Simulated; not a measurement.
# Dielectric response of SrO (110) films, part 6 of 6

How well do thin rocksalt SrO (110) films screen a perpendicular field?

Plane-wave DFT, PBEsol, built-in PAW.

So far. Step 35 (Response with the atoms relaxed, 24 atoms, units 12): The induced dipole is that of a conductor 21.59 Å thick. Step 36 (Relaxation, 32 atoms, units 16): The gap is 2.01 eV, with the valence edge 3.25 eV and the conduction edge 1.25 eV under the upper vacuum level.

**38. Single point on the relaxed film, 32 atoms, units 16**

The next thickness, treated alike, so that differences show the interior and the faces cancel.

input.yaml reads:

```yaml
crystal:
  lattice:
    - [3.64867099, 0.0, 0.0]
    - [0.0, 5.16, 0.0]
    - [0.0, 0.0, 45.3650324319]
  atoms:
    - { symbol: Sr, position: [0.5, 0.5, 0.2040289452] }
    - { symbol: O, position: [0.5, 0.0, 0.2065135016] }
    - { symbol: Sr, position: [0.0, 0.0, 0.2402707219] }
    - { symbol: O, position: [0.0, 0.5, 0.2385528898] }
    - { symbol: Sr, position: [0.5, 0.5, 0.2818610855] }
    - { symbol: O, position: [0.5, 0.0, 0.2830533283] }
    - { symbol: Sr, position: [0.0, 0.0, 0.3210191258] }
    - { symbol: O, position: [0.0, 0.5, 0.3202190672] }
    - { symbol: Sr, position: [0.5, 0.5, 0.360962247] }
    - { symbol: O, position: [0.5, 0.0, 0.3614746845] }
    - { symbol: Sr, position: [0.0, 0.0, 0.4006650741] }
    - { symbol: O, position: [0.0, 0.5, 0.400329452] }
    - { symbol: Sr, position: [0.5, 0.5, 0.4403811259] }
    - { symbol: O, position: [0.5, 0.0, 0.4406127724] }
    - { symbol: Sr, position: [0.0, 0.0, 0.4801526347] }
    - { symbol: O, position: [0.0, 0.5, 0.4799683196] }
    - { symbol: Sr, position: [0.5, 0.5, 0.5198473644] }
    - { symbol: O, position: [0.5, 0.0, 0.520031682] }
    - { symbol: Sr, position: [0.0, 0.0, 0.5596188729] }
    - { symbol: O, position: [0.0, 0.5, 0.5593872277] }
    - { symbol: Sr, position: [0.5, 0.5, 0.5993349248] }
    - { symbol: O, position: [0.5, 0.0, 0.5996705484] }
    - { symbol: Sr, position: [0.0, 0.0, 0.6390377516] }
    - { symbol: O, position: [0.0, 0.5, 0.638525316] }
    - { symbol: Sr, position: [0.5, 0.5, 0.6789808734] }
    - { symbol: O, position: [0.5, 0.0, 0.6797809328] }
    - { symbol: Sr, position: [0.0, 0.0, 0.7181389134] }
    - { symbol: O, position: [0.0, 0.5, 0.7169466724] }
    - { symbol: Sr, position: [0.5, 0.5, 0.759729278] }
    - { symbol: O, position: [0.5, 0.0, 0.7614471124] }
    - { symbol: Sr, position: [0.0, 0.0, 0.7959710551] }
    - { symbol: O, position: [0.0, 0.5, 0.7934864994] }
kpoints:
  mp_grid: { grid: [8, 6, 1] }
hamiltonian:
  xc: pbesol
scf:
  occupations: { method: fixed }
  convergence: { dr2_threshold: 1.0e-09 }
efield:
  axis: 3
  dipole_correction: true
  ramp_position: 0.97
  ramp_width: 0.06
output:
  eigenvalues: true
  dos: { projected: true, e_range: [-7, 7] }
  write_potential: true
  write_density: true
  volumetric_format: npy
checkpoint:
  write: end16.run
  compress: false
  write_wavefunctions: false
```

Run with:

```console
dft run input.yaml --threads 4 --pin off --max-ram 16384MiB --backend cpu --events-out ev --progress --plain --runs-dir out
```

Numbers of over 12 decimals in the logs are rounded to 6 here.

What it wrote:

```text
[...]
Crystal: 32 atoms, lattice volume = 854.094 Å³
Basis set: ecut = 420 eV, 16683 PW (Γ)
Bands: 160, of which v1, the nominal top of the filled ones, is band 128 counted from 1 (127 counted from 0)
Symmetry: 4 space group operations
k-points: 20 of 48
[...]
k-point 0: bands = [... 124 lower, 3.9098, 3.9098, 4.1132, 4.1135, 6.1178, 6.1206, 6.8713, 7.1261, ... 28 higher]
  k-point 1: bands = [... 124 lower, 3.7291, 3.7302, 4.0841, 4.0842, 6.2716, 6.2741, 6.9947, 7.2496, ... 28 higher]
  k-point 2: bands = [... 124 lower, 3.6650, 3.6653, 4.0281, 4.0283, 6.6164, 6.6180, 7.3504, 7.5565, ... 28 higher]
  k-point 19: bands = [... 124 lower, 3.6369, 3.6369, 3.9224, 3.9224, 8.1293, 8.1293, 9.2675, 9.2675, ... 28 higher]
[key lines of the parts left out:]
SCF converged after 11 iterations
Free energy (F): -64894.899628 eV
Fermi energy:    4.113482 eV
Dipole field:    D = -0.000000 V/Å  (p = -0.000002 e·Å, saw-weighted, corrected)
Work function:   Φ+ = 3.2521 eV   Φ− = 3.2520 eV
```

The job ended after 3.2 min (4 threads of Arm Neoverse V1, shared host; peak memory 4.3 GiB; 12 min of CPU time).

Running mean over 1.824 Å of the planar mean; the ramp of the sawtooth is left out. The electron's electrostatic potential energy less the highest filled level by z:

| z (Å) | electron's electrostatic potential energy less the highest filled level (eV) |
| --- | --- |
| 4 | 3.25 |
| 6 | 3.24 |
| 8 | 1.30 |
| 10 | -7.63 |
| 12 | -5.39 |
| 14 | -6.39 |
| 16 | -6.07 |
| 18 | -6.06 |
| 20 | -6.07 |
| 22 | -6.08 |
| 24 | -6.12 |
| 26 | -6.15 |
| 28 | -6.26 |
| 30 | -6.04 |
| 32 | -6.41 |
| 34 | -5.68 |
| 36 | -6.09 |
| 38 | 2.95 |
| 40 | 3.25 |

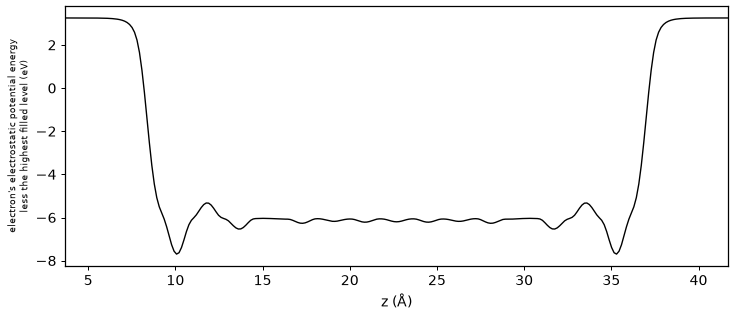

Electron's electrostatic potential energy less the highest filled level against z.

The gap is 2.00 eV, with the valence edge 3.25 eV and the conduction edge 1.25 eV under the upper vacuum level.

**39. Single point, 32 atoms, units 16, field 0.05 V/Å**

input.yaml, as its differences from that of step 38:

```diff
@@ -44,3 +44,3 @@
   occupations: { method: fixed }
-  convergence: { dr2_threshold: 1.0e-09 }
+  convergence: { dr2_threshold: 1.0e-10 }
 efield:
@@ -50,5 +50,4 @@
   ramp_width: 0.06
+  amplitude: 0.05
 output:
-  eigenvalues: true
-  dos: { projected: true, e_range: [-7, 7] }
   write_potential: true
@@ -56,5 +55 @@
   volumetric_format: npy
-checkpoint:
-  write: end16.run
-  compress: false
-  write_wavefunctions: false
```

What it wrote:

```text
[...]
Crystal: 32 atoms, lattice volume = 854.094 Å³
Basis set: ecut = 420 eV, 16683 PW (Γ)
Bands: 160, of which v1, the nominal top of the filled ones, is band 128 counted from 1 (127 counted from 0)
Symmetry: 4 space group operations
k-points: 20 of 48
[...]
k-point 0: bands = [... 124 lower, 3.8677, 3.9503, 4.0786, 4.2768, 5.8922, 6.3420, 6.8510, 7.1078, ... 28 higher]
  k-point 1: bands = [... 124 lower, 3.7239, 3.8797, 3.9212, 4.2475, 6.0439, 6.4977, 6.9736, 7.2436, ... 28 higher]
  k-point 2: bands = [... 124 lower, 3.5288, 3.8108, 3.8653, 4.1915, 6.3909, 6.8403, 7.3207, 7.5567, ... 28 higher]
  k-point 19: bands = [... 124 lower, 3.4750, 3.7504, 3.7995, 4.0942, 7.9340, 8.3240, 9.1009, 9.1352, ... 28 higher]
[key lines of the parts left out:]
SCF converged after 16 iterations
Free energy (F): -64894.902560 eV
Fermi energy:    4.276777 eV
Dipole field:    D = 0.024850 V/Å  (p = 0.117294 e·Å, saw-weighted, corrected)
```

Wall time 3.8 min (4 threads); peak memory 4.2 GiB; 15 min of CPU time.

The dipole is 0.117 e·Å, and the gap on the mesh 1.615 eV.

**40. Atoms held, 32 atoms, units 16, field -0.05 V/Å**

input.yaml, as its differences from that of step 39:

```diff
@@ -50,3 +50,3 @@
   ramp_width: 0.06
-  amplitude: 0.05
+  amplitude: -0.05
 output:
```

What it wrote:

```text
[...]
Crystal: 32 atoms, lattice volume = 854.094 Å³
Basis set: ecut = 420 eV, 16683 PW (Γ)
Bands: 160, of which v1, the nominal top of the filled ones, is band 128 counted from 1 (127 counted from 0)
Symmetry: 4 space group operations
k-points: 20 of 48
[...]
k-point 0: bands = [... 124 lower, 3.8677, 3.9503, 4.0786, 4.2768, 5.8922, 6.3419, 6.8510, 7.1078, ... 28 higher]
  k-point 1: bands = [... 124 lower, 3.7239, 3.8797, 3.9212, 4.2475, 6.0440, 6.4977, 6.9736, 7.2436, ... 28 higher]
  k-point 2: bands = [... 124 lower, 3.5288, 3.8108, 3.8653, 4.1915, 6.3909, 6.8402, 7.3207, 7.5567, ... 28 higher]
  k-point 19: bands = [... 124 lower, 3.4750, 3.7504, 3.7995, 4.0942, 7.9340, 8.3240, 9.1009, 9.1352, ... 28 higher]
[key lines of the parts left out:]
SCF converged after 16 iterations
Free energy (F): -64894.902560 eV
Fermi energy:    4.276780 eV
Dipole field:    D = -0.024851 V/Å  (p = -0.117296 e·Å, saw-weighted, corrected)
```

Elapsed: 3.6 min, on 4 threads; peak memory 4.2 GiB.

The dipole is -0.117 e·Å, and the gap on the mesh 1.615 eV.

**41. Response with the atoms held, 32 atoms, units 16**

This step: plane-wave DFT, PBEsol, built-in PAW; response to a field along the normal, atoms held.

Local field over the applied field, running mean. From the potentials at -0.05 and 0.05 V/Å; running mean over 1.824 Å, taken twice. The local field over applied field by z:

| z (Å) | local field over applied field |
| --- | --- |
| 5 | 0.990 |
| 10 | 0.174 |
| 15 | 0.262 |
| 20 | 0.260 |
| 25 | 0.259 |
| 30 | 0.266 |
| 35 | 0.190 |
| 40 | 0.983 |

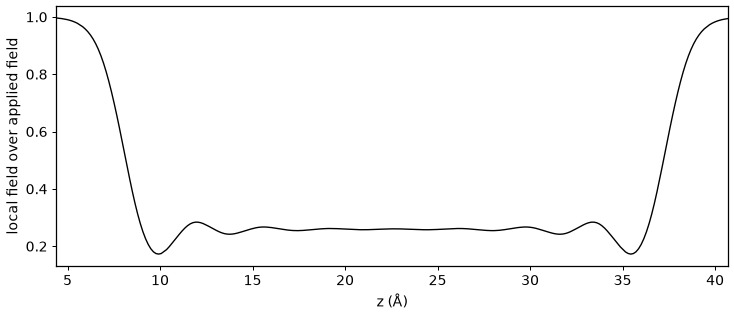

Local field over applied field, plotted against z.

The induced dipole is that of a conductor 22.55 Å thick.

**42. Electronic ε from the series**

This step: plane-wave DFT, PBEsol, built-in PAW; permittivity from the thickness series, atoms held.

Each added layer adds t(1 − 1/ε) to the dipole term, so the slope against thickness gives ε without a choice of where the film ends.

This step gave:

```
slope                : 0.7388
intercept of the fit : 2.693 Å
ε of the interior    : 3.829
```

The equivalent conductor thickness by distance between the outer atoms:

| distance between the outer atoms (Å) | equivalent conductor thickness (Å) |
| --- | --- |
| 7.01 | 7.94 |
| 8.84 | 9.17 |
| 12.44 | 11.9 |
| 14.23 | 13.2 |
| 19.64 | 17.2 |
| 26.85 | 22.5 |

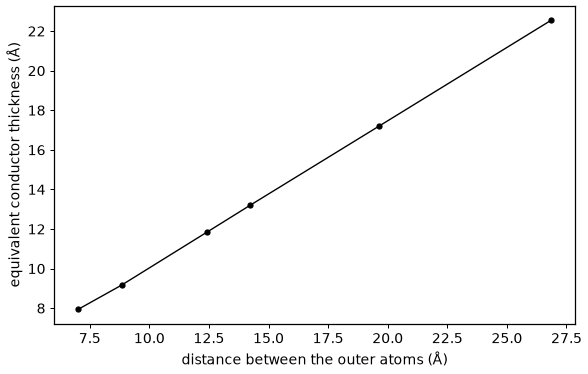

Equivalent conductor thickness against distance between the outer atoms.

By hand, from the thinnest and the thickest film: slope = (22.547 − 7.939) / (26.853 − 7.007) = 0.736, so ε = 1/(1 − 0.736) = 3.79.

**43. Static ε from the series**

This step: plane-wave DFT, PBEsol, built-in PAW; permittivity from the thickness series, atoms relaxed.

The same fit for the relaxed films. The nearer its slope lies to 1, the more ε hangs on small errors.

Numbers from this step:

| Quantity | Value |
| --- | --- |
| slope | 0.9272 |
| intercept of the fit | 3.314 Å |
| ε of the interior | 13.73 |

Equivalent conductor thickness against distance between the outer atoms:

| distance between the outer atoms (Å) | equivalent conductor thickness (Å) |
| --- | --- |
| 7.01 | 9.90 |
| 12.44 | 14.7 |
| 19.64 | 21.6 |

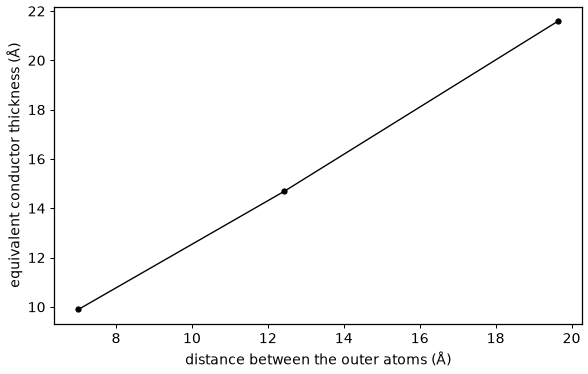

Equivalent conductor thickness against distance between the outer atoms.

By hand, from the thinnest and the thickest film: slope = (21.591 − 9.896) / (19.644 − 7.007) = 0.925, so ε = 1/(1 − 0.925) = 13.4. One nm of such a film has the capacitance of 3.9/13.4 = 0.29 nm of SiO₂ (its equivalent oxide thickness).

**44. The same run with other settings: efield.ramp_width = 0.04**

This step: plane-wave DFT, PBEsol, built-in PAW.

System of this step: SrO (110), 5 units. The cell holds 10 atoms: 5 Sr and 5 O. Its edges and angles: a = 3.649 Å, b = 5.160 Å, c = 25.297 Å, α = 90.0°, β = 90.0°, γ = 90.0°. It derives from SrO (rocksalt SrO). Vacuum lies along c.

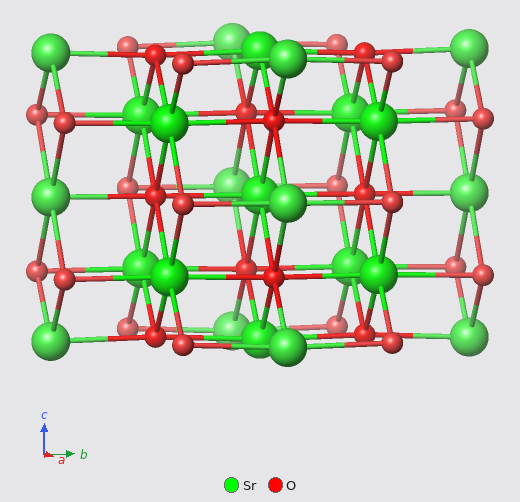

The cell of this step (strontium green, oxygen red). Some periodic images of atoms are drawn too.

A run with a changed input: it repeats the earlier run at 0.05 V/Å, 5 units with efield.ramp_width from 0.06 to 0.04.

input.yaml, the sections that differ from step 40:

```yaml
crystal:
  lattice:
    - [3.64867099, 0.0, 0.0]
    - [0.0, 5.16, 0.0]
    - [0.0, 0.0, 25.2973419818]
  atoms:
    - { symbol: Sr, position: [0.5, 0.5, 0.3615128791] }
    - { symbol: O, position: [0.5, 0.0, 0.3649165741] }
    - { symbol: Sr, position: [0.0, 0.0, 0.426464398] }
    - { symbol: O, position: [0.0, 0.5, 0.4248371372] }
    - { symbol: Sr, position: [0.5, 0.5, 0.4999999995] }
    - { symbol: O, position: [0.5, 0.0, 0.5000000005] }
    - { symbol: Sr, position: [0.0, 0.0, 0.573535603] }
    - { symbol: O, position: [0.0, 0.5, 0.5751628622] }
    - { symbol: Sr, position: [0.5, 0.5, 0.6384871198] }
    - { symbol: O, position: [0.5, 0.0, 0.6350834264] }
efield:
  axis: 3
  dipole_correction: true
  ramp_position: 0.97
  ramp_width: 0.04
  amplitude: 0.05
# kpoints, hamiltonian, scf, output: as in step 40
```

What it wrote:

```text
[...]
Crystal: 10 atoms, lattice volume = 476.277 Å³
Basis set: ecut = 420 eV, 9317 PW (Γ)
Bands: 50, of which v1, the nominal top of the filled ones, is band 40 counted from 1 (39 counted from 0)
Symmetry: 4 space group operations
k-points: 20 of 48
[...]
SCF iter   1: F=—  HF=-20291.644549 eV  |F-HF|=—  |Δ(HF+E_count)|=         —  Δρ=8.27e-2  dr2=4.84e1  ethr=3.10e-3  p=0.054 e·Å  D=2.05e-2 V/Å  ΔV_dip=-0.52 eV  dr2_dipole=5.03e-4  V_vac-E_F(+/−)=12.94/12.28 eV  ⟨swp⟩=8.3  Hψ=5542  notcnv=0  defer=158
[...]
SCF iter  15: F=-20277.544692 eV  HF=-20277.544692 eV  |F-HF|=5.46e-11  |Δ(HF+E_count)|=  5.78e-10  Δρ=1.49e-7  dr2=9.24e-11  ethr=1.00e-12  p=0.041 e·Å  D=1.57e-2 V/Å  ΔV_dip=-0.40 eV  dr2_dipole=8.44e-14  V_vac-E_F(+/−)=3.46/2.68 eV  ⟨swp⟩=21.4  Hψ=6440  notcnv=0
SCF 1 converged in 15 iterations: F = -20277.544692 eV  dr2 = 9.24e-11
[...]
SCF converged after 15 iterations
[...]
Free energy (F): -20277.544692 eV
[...]
Internal energy: -20277.544692 eV  (E = F + TS)
E sigma→0 (E₀):  -20277.544692 eV
Fermi energy:    1.070806 eV
Dipole field:    D = 0.015692 V/Å  (p = 0.041303 e·Å, saw-weighted, corrected)
Work function:   not extracted (applied field tilts the vacuum); planar V_es + V_field profile in the machine report
[...]
--- Band table (eV; the first three rows and the last of 20) ---
  k-point 0: bands = [... 36 lower, 0.6952, 0.7445, 0.7659, 1.0708, 2.7322, 3.0144, 3.7033, 4.0794, ... 6 higher]
  k-point 1: bands = [... 36 lower, 0.3617, 0.7355, 0.7398, 1.0401, 2.8953, 3.1494, 3.8001, 4.2306, ... 6 higher]
  k-point 2: bands = [... 36 lower, 0.1126, 0.6768, 0.6869, 0.9817, 3.2363, 3.4593, 3.9971, 4.6412, ... 6 higher]
  k-point 19: bands = [... 36 lower, 0.2336, 0.5054, 0.6311, 0.7250, 4.7570, 4.8865, 5.8381, 5.9611, ... 6 higher]
```

The job ended after 23 s (4 threads; peak memory 1.1 GiB).

Numbers from this step:

* gap on the k-mesh: 1.661 eV
* dipole along the normal: 0.04130 e·Å

| quantity | this run | earlier run | difference |
| --- | --- | --- | --- |
| dipole along the normal (e·Å) | 0.04130 | 0.04130 | 3.1e-6 |
| gap on the k-mesh (eV) | 1.661 | 1.662 | -1.0e-4 |

Nothing in the table moves by 0.01 in its unit (for the dipole 0.5 % and 5e-5 e·Å).

**45. The same run with other settings**

This step: plane-wave DFT, PBEsol, built-in PAW, but for the change named below.

Another changed input: it repeats the earlier run at 0.05 V/Å, 5 units with magnetization to spin_polarized: true, scf.convergence.dr2_threshold from 1e-10 to 1e-05 and basis.ecutrho_ratio to 12.

input.yaml reads:

```yaml
crystal:
  lattice:
    - [3.64867099, 0.0, 0.0]
    - [0.0, 5.16, 0.0]
    - [0.0, 0.0, 25.2973419818]
  atoms:
    - { symbol: Sr, position: [0.5, 0.5, 0.3615128791], spin: 0.2 }
    - { symbol: O, position: [0.5, 0.0, 0.3649165741], spin: 0.2 }
    - { symbol: Sr, position: [0.0, 0.0, 0.426464398], spin: 0.2 }
    - { symbol: O, position: [0.0, 0.5, 0.4248371372], spin: 0.2 }
    - { symbol: Sr, position: [0.5, 0.5, 0.4999999995], spin: 0.2 }
    - { symbol: O, position: [0.5, 0.0, 0.5000000005], spin: 0.2 }
    - { symbol: Sr, position: [0.0, 0.0, 0.573535603], spin: 0.2 }
    - { symbol: O, position: [0.0, 0.5, 0.5751628622], spin: 0.2 }
    - { symbol: Sr, position: [0.5, 0.5, 0.6384871198], spin: 0.2 }
    - { symbol: O, position: [0.5, 0.0, 0.6350834264], spin: 0.2 }
kpoints:
  mp_grid: { grid: [8, 6, 1] }
hamiltonian:
  xc: pbesol
scf:
  occupations: { method: fixed }
  convergence: { dr2_threshold: 1.0e-05 }
efield:
  axis: 3
  dipole_correction: true
  ramp_position: 0.97
  ramp_width: 0.06
  amplitude: 0.05
output:
  write_potential: true
  write_density: true
  volumetric_format: npy
magnetization:
  spin_polarized: true
basis:
  ecutrho_ratio: 12
```

What it wrote:

```text
Error: inconsistent input (scf.occupations.method, magnetization): a σ = 0 step fill (method: fixed, or a smearing width below the step floor) with no hard lock on the total moment puts the same N_el/2 bands in each spin channel, which gives a total moment of zero, but the starting moments sum to +2.0000 μB; make the starting moments (crystal.atoms[].spin / magnetization.per_species / magnetization.initial_magnetization) sum to zero, or set magnetization.spin_locking.lock_magnetization: hard with an even integer magnetization.initial_magnetization, or use a smearing method with a finite width, such as fermi_dirac
```

Run time: 0.1 s. Hardware: 4 threads; peak memory 0.079 GiB.

The input was rejected at the start.

The program's message: “Error: inconsistent input (scf.occupations.method, magnetization): a σ = 0 step fill (method: fixed, or a smearing width below the step floor) with no hard lock on the total moment puts the same N_el/ …”

**46. Summary of results**

- electronic ε from the thickness series: 3.83
- static ε from the thickness series: 13.7
- local electronic ε, middle of 16 units: 3.84

The films give an electronic ε of 3.83 and a static ε of 13.7. The slope of the series and the field inside the thickest film give 3.83 and 3.84, in agreement. Ions raise ε from 3.83 to 13.7. The in-plane lattice constants are held at typed bulk values. Semilocal functionals tend to overestimate the electronic ε a little.

[Logs are printed without paths, hosts, clocks, repeated set-up lines and the standing remarks that a program may print on its own settings, such as how far it seeks lower states.]

[Hosts, paths, dates, database ids (printed as entryN), source tags and the programs' standing remarks are cut or masked in the printed files.]

[Maps of the electrostatic potential energy from the program leave out the sawtooth potential of an applied field or a dipole correction, so their vacuum need not be flat; planar profiles and work functions include it.]
